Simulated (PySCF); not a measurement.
# C₂H₇BrSi₂: core binding energies at several levels of theory

How much do the core binding energies of C₂H₇BrSi₂ (`[SiH3]/C=C/[SiH2]Br`) depend on the level of theory, and what does each level cost?

Programs: PySCF 2.14.0, with density-fitted response routines of our own. Each step states its level of theory. These are calculated values for one molecule in the gas phase, unless marked as measured. Atoms are numbered from 0 throughout.

**1. The starting structure**

12 atoms, charge 0, multiplicity 1; geometry from: GFN2-xTB. The atoms were then displaced at random by about 0.01 Å, so the start is not that level's minimum.

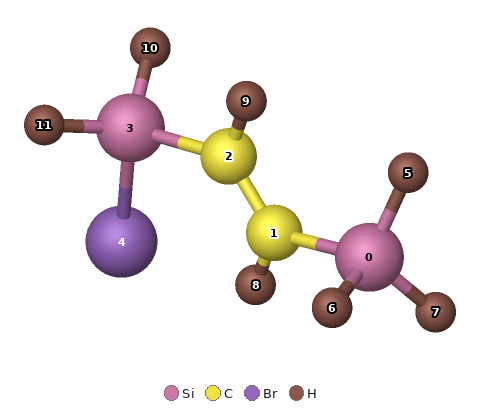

As it starts; silicon pink, carbon yellow, bromine purple, hydrogen brown, atoms numbered.

**2. Optimising the geometry at PBE0-D3(BJ)/def2-SVP**

What the job is given:

```
{"job": {"xc": "PBE0", "basis": "def2-SVP", "d3": "d3bj", "grid": 1, "shake": 0.01, "kind": "geom"}, "charge": 0, "multiplicity": 1}
Si    -2.323090    -0.214860    -0.033140
C     -0.492520    -0.187590    -0.368140
C      0.421530     0.240490     0.479700
Si     2.324830     0.274030     0.182080
Br     2.681750    -0.784460    -1.744950
H     -2.567120    -0.182400     1.408800
H     -2.912430     1.017050    -0.630330
H     -2.899960    -1.382570    -0.653890
H     -0.164710    -0.546530    -1.314940
H      0.121410     0.608370     1.467980
H      3.022970    -0.486660     1.196750
H      2.827030     1.616870     0.001040
```

Command:

```bash
OMP_NUM_THREADS=1 python probes_run.py task.json out
```

This one command runs all jobs of the session in turn.

The log of the run:

```text
step   0  E = -3232.38852245  max force = 0.038280
step   1  E = -3232.39470151  max force = 0.006430
step   2  E = -3232.39519583  max force = 0.001998
step   3  E = -3232.39519168  max force = 0.002363
step   4  E = -3232.39532547  max force = 0.000869
step   5  E = -3232.39536833  max force = 0.000880
step   6  E = -3232.39546113  max force = 0.001076
step   7  E = -3232.39563657  max force = 0.000996
step   8  E = -3232.39574410  max force = 0.001158
step   9  E = -3232.39574720  max force = 0.000532
step  10  E = -3232.39574814  max force = 0.000481
step  11  E = -3232.39574790  max force = 0.000478
step  12  E = -3232.39574831  max force = 0.000425
optimisation converged
```

Wall time 2.9 min (1 thread of Arm Neoverse N1, shared host); peak memory 0.55 GiB.

The steps of the relaxation:

```csv
step,energy from step 0 (eV),largest force component (eV/Å)
0,0.0000,1.9684
1,-0.1681,0.3306
2,-0.1816,0.1027
3,-0.1815,0.1215
4,-0.1851,0.0447
5,-0.1863,0.0453
6,-0.1888,0.0553
7,-0.1936,0.0512
8,-0.1965,0.0595
9,-0.1966,0.0274
10,-0.1966,0.0247
11,-0.1966,0.0246
12,-0.1966,0.0219
```

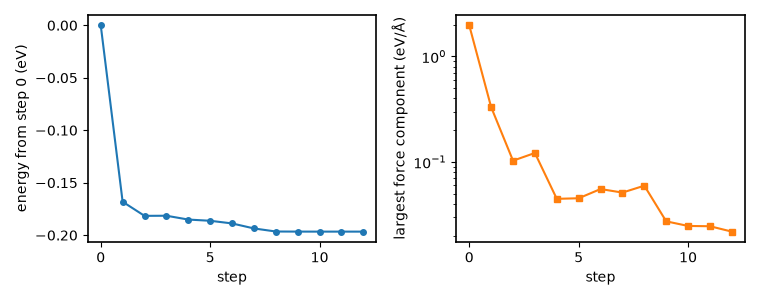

Energy and largest force along the relaxation.

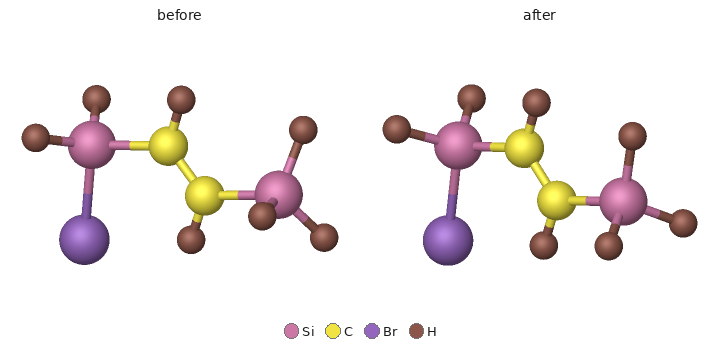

Before and after, at one scale.

Distances of close pairs at the start and the end, largest changes first:

```csv
bond,before (Å),after (Å),change (Å)
C2–Si3,1.927,1.868,-0.059
Si0–H7,1.443,1.495,+0.053
Si3–H11,1.445,1.492,+0.046
Si3–H10,1.448,1.491,+0.043
C1–H8,1.064,1.100,+0.036
Si0–H5,1.463,1.494,+0.031
C1–C2,1.318,1.343,+0.025
Si0–C1,1.861,1.875,+0.013
```

The end geometry stands in the next job.

```csv
at the end point,value
point group (found at 0.08 Å tolerance),C1
"rotational constants (GHz, main isotopes)","4.162, 0.688, 0.599"
dipole moment (D),1.37
```

**3. Core holes by ΔSCF: SCAN, X2C**

What the job is given:

```
{"job": {"kind": "xps"}, "charge": 0, "multiplicity": 1}
Si    -1.455146    -0.115308    -0.292803
C      0.388195    -0.355097    -0.535347
C      1.314887    -0.058627     0.390728
Si     3.155885    -0.296271     0.183505
Br     3.554288    -1.319613    -1.757458
H     -1.698793     0.468097     1.060741
H     -2.006036     0.798701    -1.339921
H     -2.165665    -1.426035    -0.407670
H      0.732629    -0.768542    -1.495134
H      0.989834     0.360181     1.355976
H      3.711568    -1.148797     1.272913
H      3.875958     1.009887     0.176436
```

With the program's defaults for keys left out, this is: delta-SCF UKS SCAN, pcX-2 on the ionised atom, pcseg-1 elsewhere, spin-free X2C.

The log of the run:

```text
ground state, core basis on atom 0 (Si), 168 functions
  cycle   1  E = -3259.17358787  |g| = 3.91e-01
  cycle   2  E = -3259.13496814  |g| = 5.17e-01
  cycle   3  E = -3259.21609771  |g| = 7.49e-02
  cycle   4  E = -3259.21696625  |g| = 5.77e-02
  cycle   5  E = -3259.21786317  |g| = 1.35e-02
  cycle   6  E = -3259.21791548  |g| = 3.13e-03
  cycle   7  E = -3259.21792396  |g| = 1.02e-03
  cycle   8  E = -3259.21792633  |g| = 2.24e-04
  E(ground) = -3259.38883516 Eh
hole in Si 1s of atom 0
  cycle   1  E = -3190.28897289  |g| = 4.35e+00
  cycle   2  E = -3185.55848968  |g| = 3.12e+00
  cycle   3  E = -3168.03235713  |g| = 3.41e+00
  cycle   4  E = -3191.05323604  |g| = 6.61e-01
  cycle   5  E = -3190.54546526  |g| = 1.02e+00
  cycle   6  E = -3191.32730931  |g| = 1.97e-01
  cycle   7  E = -3191.33733922  |g| = 1.45e-01
  cycle   8  E = -3191.35029840  |g| = 2.58e-02
  cycle   9  E = -3191.35070570  |g| = 6.24e-03
  cycle  10  E = -3191.35072638  |g| = 3.12e-03
  cycle  11  E = -3191.35073183  |g| = 1.12e-03
  cycle  12  E = -3191.35073155  |g| = 3.49e-04
  E(ion) = -3191.52922307 Eh   <S^2> = 0.7525   hole on atom = 1.000   binding energy = 1846.554 eV
hole in Si 2p of atom 0
  cycle   1  E = -3254.94701939  |g| = 1.23e+00
  cycle   2  E = -3252.52135942  |g| = 1.87e+00
  cycle   3  E = -3254.96519889  |g| = 6.29e-01
  cycle   4  E = -3255.22647497  |g| = 2.89e-01
  cycle   5  E = -3255.24850900  |g| = 2.10e-01
  cycle   6  E = -3255.27348180  |g| = 3.61e-02
  cycle   7  E = -3255.27427596  |g| = 1.49e-02
  cycle   8  E = -3255.27441165  |g| = 4.66e-03
  cycle   9  E = -3255.27442465  |g| = 1.95e-03
  cycle  10  E = -3255.27442567  |g| = 5.59e-04
  cycle  11  E = -3255.27442671  |g| = 1.85e-04
  E(ion) = -3255.45628318 Eh   <S^2> = 0.7521   hole on atom = 1.002   binding energy = 107.010 eV
  2p3/2 = 106.796 eV   2p1/2 = 107.419 eV
ground state, core basis on atom 1 (C), 157 functions
  cycle   1  E = -3259.12528734  |g| = 6.14e-02
  cycle   2  E = -3259.12509714  |g| = 3.87e-02
  cycle   3  E = -3259.12502836  |g| = 4.15e-02
  cycle   4  E = -3259.12547862  |g| = 8.29e-03
  cycle   5  E = -3259.12549922  |g| = 9.56e-04
  cycle   6  E = -3259.12549861  |g| = 1.93e-04
  E(ground) = -3259.33833848 Eh
hole in C 1s of atom 1
  cycle   1  E = -3247.86034744  |g| = 1.51e+00
  cycle   2  E = -3245.46135995  |g| = 2.34e+00
  cycle   3  E = -3248.16506519  |g| = 6.43e-01
  cycle   4  E = -3248.31926420  |g| = 5.11e-01
  cycle   5  E = -3248.43764798  |g| = 1.99e-01
  cycle   6  E = -3248.45724248  |g| = 2.66e-02
  cycle   7  E = -3248.45764021  |g| = 1.11e-02
  cycle   8  E = -3248.45776047  |g| = 6.01e-03
  cycle   9  E = -3248.45781256  |g| = 3.81e-03
  cycle  10  E = -3248.45784690  |g| = 2.26e-03
  cycle  11  E = -3248.45786687  |g| = 1.14e-03
  cycle  12  E = -3248.45786938  |g| = 6.90e-04
  cycle  13  E = -3248.45787023  |g| = 1.60e-04
  E(ion) = -3248.66906444 Eh   <S^2> = 0.8131   hole on atom = 1.000   binding energy = 290.326 eV
ground state, core basis on atom 2 (C), 157 functions
  cycle   1  E = -3259.12546126  |g| = 6.11e-02
  cycle   2  E = -3259.12469621  |g| = 5.94e-02
  cycle   3  E = -3259.12512762  |g| = 4.32e-02
  cycle   4  E = -3259.12564731  |g| = 4.65e-03
  cycle   5  E = -3259.12565736  |g| = 7.07e-04
  cycle   6  E = -3259.12565492  |g| = 2.13e-04
  E(ground) = -3259.33859987 Eh
hole in C 1s of atom 2
  cycle   1  E = -3247.85918693  |g| = 1.51e+00
  cycle   2  E = -3245.41550302  |g| = 2.32e+00
  cycle   3  E = -3248.16246173  |g| = 6.44e-01
  cycle   4  E = -3248.37263622  |g| = 4.08e-01
  cycle   5  E = -3248.43754491  |g| = 1.90e-01
  cycle   6  E = -3248.45527042  |g| = 4.18e-02
  cycle   7  E = -3248.45634363  |g| = 1.42e-02
  cycle   8  E = -3248.45652146  |g| = 5.22e-03
  cycle   9  E = -3248.45655841  |g| = 2.84e-03
  cycle  10  E = -3248.45657573  |g| = 1.46e-03
  cycle  11  E = -3248.45658443  |g| = 5.69e-04
  cycle  12  E = -3248.45658416  |g| = 2.44e-04
  E(ion) = -3248.66780228 Eh   <S^2> = 0.7992   hole on atom = 1.000   binding energy = 290.367 eV
ground state, core basis on atom 3 (Si), 168 functions
  cycle   1  E = -3259.21930565  |g| = 2.88e-01
  cycle   2  E = -3259.21887940  |g| = 5.73e-02
  cycle   3  E = -3259.21660844  |g| = 1.01e-01
  cycle   4  E = -3259.21950578  |g| = 1.74e-02
  cycle   5  E = -3259.21957401  |g| = 2.80e-03
  cycle   6  E = -3259.21958134  |g| = 3.03e-04
  E(ground) = -3259.39114433 Eh
hole in Si 1s of atom 3
  cycle   1  E = -3190.25477036  |g| = 4.35e+00
  cycle   2  E = -3188.03064168  |g| = 2.70e+00
  cycle   3  E = -3172.63293285  |g| = 3.72e+00
  cycle   4  E = -3191.00344038  |g| = 6.70e-01
  cycle   5  E = -3191.12570399  |g| = 5.34e-01
  cycle   6  E = -3191.31809462  |g| = 9.22e-02
  cycle   7  E = -3191.32290673  |g| = 4.52e-02
  cycle   8  E = -3191.32390063  |g| = 2.49e-02
  cycle   9  E = -3191.32425616  |g| = 6.31e-03
  cycle  10  E = -3191.32427795  |g| = 2.89e-03
  cycle  11  E = -3191.32428273  |g| = 5.60e-04
  cycle  12  E = -3191.32427946  |g| = 1.78e-04
  E(ion) = -3191.50137983 Eh   <S^2> = 0.7525   hole on atom = 1.000   binding energy = 1847.375 eV
hole in Si 2p of atom 3
  cycle   1  E = -3254.91400773  |g| = 1.24e+00
  cycle   2  E = -3254.05019416  |g| = 1.55e+00
  cycle   3  E = -3255.01455817  |g| = 5.72e-01
  cycle   4  E = -3255.19872834  |g| = 2.97e-01
  cycle   5  E = -3255.24163750  |g| = 1.15e-01
  cycle   6  E = -3255.24933409  |g| = 2.90e-02
  cycle   7  E = -3255.24989098  |g| = 6.11e-03
  cycle   8  E = -3255.24990832  |g| = 2.19e-03
  cycle   9  E = -3255.24991441  |g| = 9.17e-04
  cycle  10  E = -3255.24991334  |g| = 3.32e-04
  E(ion) = -3255.43049622 Eh   <S^2> = 0.7522   hole on atom = 1.003   binding energy = 107.775 eV
  2p3/2 = 107.503 eV   2p1/2 = 108.131 eV
```

Wall time 68 s (1 thread of Arm Neoverse N1, shared host); peak memory 0.51 GiB.

Binding energies by hole, beside the orbital energy of the ground state; the difference holds orbital relaxation and, for a density functional, its self-interaction error:

```csv
hole,stands for,environment,ΔSCF (eV; 2p as the shell's mean),−ε (eV),⟨S²⟩
Si1s on Si0,Si0,"silicon bonded to C, 3 H",1846.55,1793.4,0.752
Si2p on Si0,Si0,"silicon bonded to C, 3 H",107.00,96.3,0.752
C1s on C1,C1,alkene CH,290.33,274.2,0.813
C1s on C2,C2,alkene CH,290.37,274.2,0.799
Si1s on Si3,Si3,"silicon bonded to C, Br, 2 H",1847.37,1794.4,0.753
Si2p on Si3,Si3,"silicon bonded to C, Br, 2 H",107.71,97.2,0.752
```

With the spin-orbit splitting: Si0 2p3/2 106.80, 2p1/2 107.42 eV; Si3 2p3/2 107.50, 2p1/2 108.13 eV. The table gives each 2p level as the mean over the whole 2p shell (two parts 2p3/2, one part 2p1/2), which differs a little from the single hole in the log.

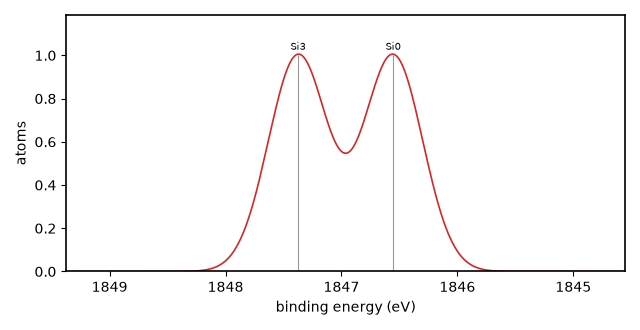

The Si1s photoelectron lines, weighted by the number of atoms. Lines are broadened to a width of 0.60 eV (Gaussian).

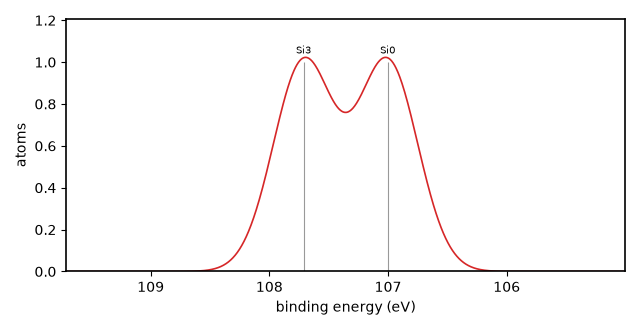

The Si2p photoelectron lines, weighted by the number of atoms. Lines are broadened to a width of 0.60 eV (Gaussian).

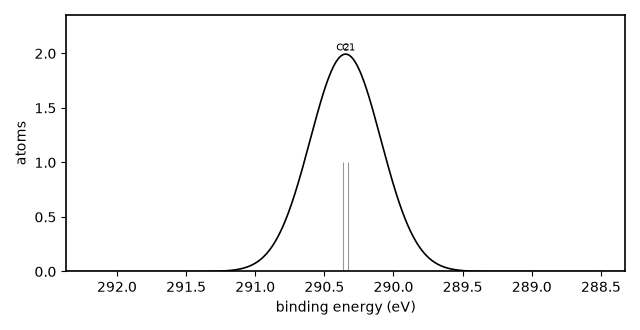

The C1s photoelectron lines, weighted by the number of atoms. Lines are broadened to a width of 0.60 eV (Gaussian).

**4. Core holes by ΔSCF: B3LYP, X2C**

Same as in step 3 but for these lines:

```diff
@@ -1,2 +1,2 @@
-{"job": {"kind": "xps"}, "charge": 0, "multiplicity": 1}
+{"job": {"kind": "xps", "xc": "B3LYP"}, "charge": 0, "multiplicity": 1}
 Si    -1.455146    -0.115308    -0.292803
```

Level: delta-SCF UKS B3LYP, pcX-2 on the ionised atom, pcseg-1 elsewhere, spin-free X2C.

The log of the run:

```text
ground state, core basis on atom 0 (Si), 168 functions
  cycle   1  E = -3259.30611235  |g| = 3.44e-01
  cycle   2  E = -3259.29139255  |g| = 4.05e-01
  cycle   3  E = -3259.33960922  |g| = 5.71e-02
  cycle   4  E = -3259.34015820  |g| = 3.90e-02
  cycle   5  E = -3259.34055184  |g| = 7.50e-03
  cycle   6  E = -3259.34056833  |g| = 1.69e-03
  cycle   7  E = -3259.34057010  |g| = 4.11e-04
  E(ground) = -3259.34421210 Eh
hole in Si 1s of atom 0
  cycle   1  E = -3190.45006850  |g| = 4.39e+00
  cycle   2  E = -3190.74345846  |g| = 2.01e+00
  cycle   3  E = -3191.28241664  |g| = 6.60e-01
  cycle   4  E = -3191.43743529  |g| = 3.96e-01
  cycle   5  E = -3191.52210980  |g| = 1.20e-01
  cycle   6  E = -3191.52954824  |g| = 2.08e-02
  cycle   7  E = -3191.52973877  |g| = 9.86e-03
  cycle   8  E = -3191.52980180  |g| = 8.55e-04
  cycle   9  E = -3191.52980364  |g| = 3.04e-04
  E(ion) = -3191.53344910 Eh   <S^2> = 0.7518   hole on atom = 1.000   binding energy = 1845.225 eV
hole in Si 2p of atom 0
  cycle   1  E = -3255.07812323  |g| = 1.22e+00
  cycle   2  E = -3255.06771879  |g| = 9.86e-01
  cycle   3  E = -3255.36663443  |g| = 2.64e-01
  cycle   4  E = -3255.39645937  |g| = 1.47e-01
  cycle   5  E = -3255.40760224  |g| = 3.42e-02
  cycle   6  E = -3255.40818341  |g| = 1.08e-02
  cycle   7  E = -3255.40825105  |g| = 1.13e-03
  cycle   8  E = -3255.40825481  |g| = 5.06e-04
  cycle   9  E = -3255.40825584  |g| = 1.68e-04
  E(ion) = -3255.41190967 Eh   <S^2> = 0.7524   hole on atom = 1.002   binding energy = 107.003 eV
  2p3/2 = 106.791 eV   2p1/2 = 107.410 eV
ground state, core basis on atom 1 (C), 157 functions
  cycle   1  E = -3259.27505711  |g| = 4.48e-02
  cycle   2  E = -3259.27494519  |g| = 2.90e-02
  cycle   3  E = -3259.27501596  |g| = 2.53e-02
  cycle   4  E = -3259.27518110  |g| = 4.83e-03
  cycle   5  E = -3259.27518569  |g| = 8.88e-04
  cycle   6  E = -3259.27518542  |g| = 5.60e-05
  E(ground) = -3259.27897439 Eh
hole in C 1s of atom 1
  cycle   1  E = -3248.01679553  |g| = 1.52e+00
  cycle   2  E = -3245.96594515  |g| = 2.26e+00
  cycle   3  E = -3248.38096194  |g| = 5.76e-01
  cycle   4  E = -3248.52690546  |g| = 3.92e-01
  cycle   5  E = -3248.59407083  |g| = 1.45e-01
  cycle   6  E = -3248.60397420  |g| = 1.90e-02
  cycle   7  E = -3248.60418689  |g| = 6.27e-03
  cycle   8  E = -3248.60423405  |g| = 2.86e-03
  cycle   9  E = -3248.60424693  |g| = 1.67e-03
  cycle  10  E = -3248.60425571  |g| = 7.42e-04
  cycle  11  E = -3248.60425758  |g| = 1.83e-04
  E(ion) = -3248.60805091 Eh   <S^2> = 0.7761   hole on atom = 1.000   binding energy = 290.371 eV
ground state, core basis on atom 2 (C), 157 functions
  cycle   1  E = -3259.27529205  |g| = 4.49e-02
  cycle   2  E = -3259.27497194  |g| = 4.04e-02
  cycle   3  E = -3259.27522552  |g| = 2.57e-02
  cycle   4  E = -3259.27540284  |g| = 1.31e-03
  cycle   5  E = -3259.27540280  |g| = 3.06e-04
  E(ground) = -3259.27916176 Eh
hole in C 1s of atom 2
  cycle   1  E = -3248.01461217  |g| = 1.52e+00
  cycle   2  E = -3246.59923378  |g| = 2.14e+00
  cycle   3  E = -3248.49576162  |g| = 4.09e-01
  cycle   4  E = -3248.56642208  |g| = 2.53e-01
  cycle   5  E = -3248.59915449  |g| = 8.86e-02
  cycle   6  E = -3248.60270036  |g| = 1.69e-02
  cycle   7  E = -3248.60288539  |g| = 5.95e-03
  cycle   8  E = -3248.60292935  |g| = 2.40e-03
  cycle   9  E = -3248.60294725  |g| = 1.25e-03
  cycle  10  E = -3248.60295234  |g| = 4.19e-04
  E(ion) = -3248.60674318 Eh   <S^2> = 0.7728   hole on atom = 1.000   binding energy = 290.411 eV
ground state, core basis on atom 3 (Si), 168 functions
  cycle   1  E = -3259.34212448  |g| = 1.65e-01
  cycle   2  E = -3259.34219740  |g| = 3.95e-02
  cycle   3  E = -3259.34224483  |g| = 2.53e-02
  cycle   4  E = -3259.34236931  |g| = 5.43e-03
  cycle   5  E = -3259.34237918  |g| = 1.23e-03
  cycle   6  E = -3259.34238014  |g| = 1.78e-04
  E(ground) = -3259.34624701 Eh
hole in Si 1s of atom 3
  cycle   1  E = -3190.41531369  |g| = 4.39e+00
  cycle   2  E = -3190.26593158  |g| = 2.25e+00
  cycle   3  E = -3190.81531877  |g| = 1.01e+00
  cycle   4  E = -3191.36623070  |g| = 4.79e-01
  cycle   5  E = -3191.48194709  |g| = 2.00e-01
  cycle   6  E = -3191.50219338  |g| = 4.06e-02
  cycle   7  E = -3191.50309800  |g| = 7.22e-03
  cycle   8  E = -3191.50312747  |g| = 1.53e-03
  cycle   9  E = -3191.50312792  |g| = 4.35e-04
  E(ion) = -3191.50703735 Eh   <S^2> = 0.7519   hole on atom = 1.000   binding energy = 1845.999 eV
hole in Si 2p of atom 3
  cycle   1  E = -3255.04458925  |g| = 1.23e+00
  cycle   2  E = -3254.72024322  |g| = 1.26e+00
  cycle   3  E = -3255.26909074  |g| = 4.17e-01
  cycle   4  E = -3255.36921716  |g| = 1.60e-01
  cycle   5  E = -3255.37995937  |g| = 7.68e-02
  cycle   6  E = -3255.38320116  |g| = 8.36e-03
  cycle   7  E = -3255.38324294  |g| = 1.16e-03
  cycle   8  E = -3255.38324479  |g| = 4.93e-04
  E(ion) = -3255.38711988 Eh   <S^2> = 0.7529   hole on atom = 1.002   binding energy = 107.733 eV
  2p3/2 = 107.456 eV   2p1/2 = 108.080 eV
```

Wall time 1.8 min (1 thread of Arm Neoverse N1, shared host); peak memory 0.68 GiB.

Binding energies by hole, beside the orbital energy of the ground state; the difference holds orbital relaxation and, for a density functional, its self-interaction error:

```csv
hole,stands for,environment,ΔSCF (eV; 2p as the shell's mean),−ε (eV),⟨S²⟩
Si1s on Si0,Si0,"silicon bonded to C, 3 H",1845.22,1803.0,0.752
Si2p on Si0,Si0,"silicon bonded to C, 3 H",107.00,98.9,0.752
C1s on C1,C1,alkene CH,290.37,277.4,0.776
C1s on C2,C2,alkene CH,290.41,277.5,0.773
Si1s on Si3,Si3,"silicon bonded to C, Br, 2 H",1846.00,1804.0,0.752
Si2p on Si3,Si3,"silicon bonded to C, Br, 2 H",107.66,99.8,0.753
```

With the spin-orbit splitting: Si0 2p3/2 106.79, 2p1/2 107.41 eV; Si3 2p3/2 107.46, 2p1/2 108.08 eV. The table gives each 2p level as the mean over the whole 2p shell (two parts 2p3/2, one part 2p1/2), which differs a little from the single hole in the log.

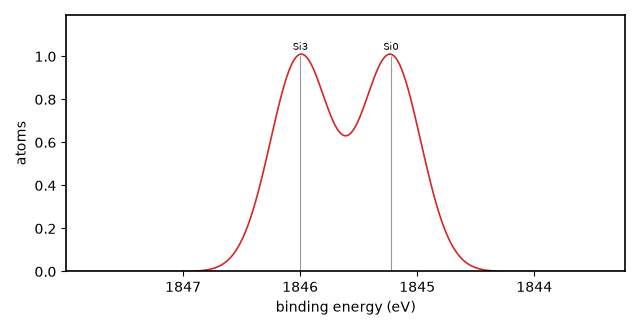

The Si1s photoelectron lines, weighted by the number of atoms. Lines are broadened to a width of 0.60 eV (Gaussian).

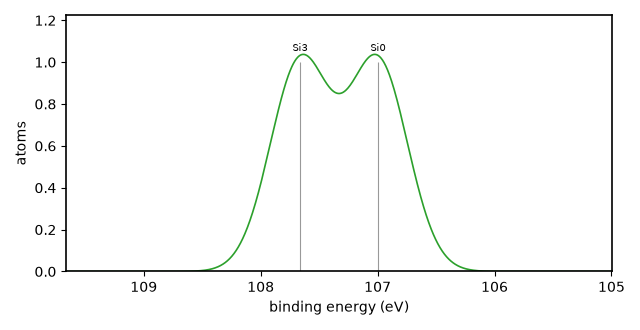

The Si2p photoelectron lines, weighted by the number of atoms. Lines are broadened to a width of 0.60 eV (Gaussian).

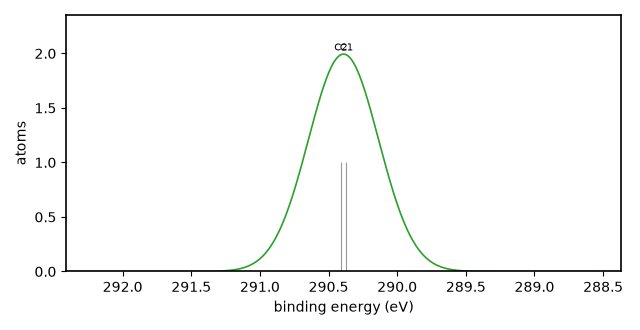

The C1s photoelectron lines, weighted by the number of atoms. Lines are broadened to a width of 0.60 eV (Gaussian).

(Part 1 of 4 ends here.)
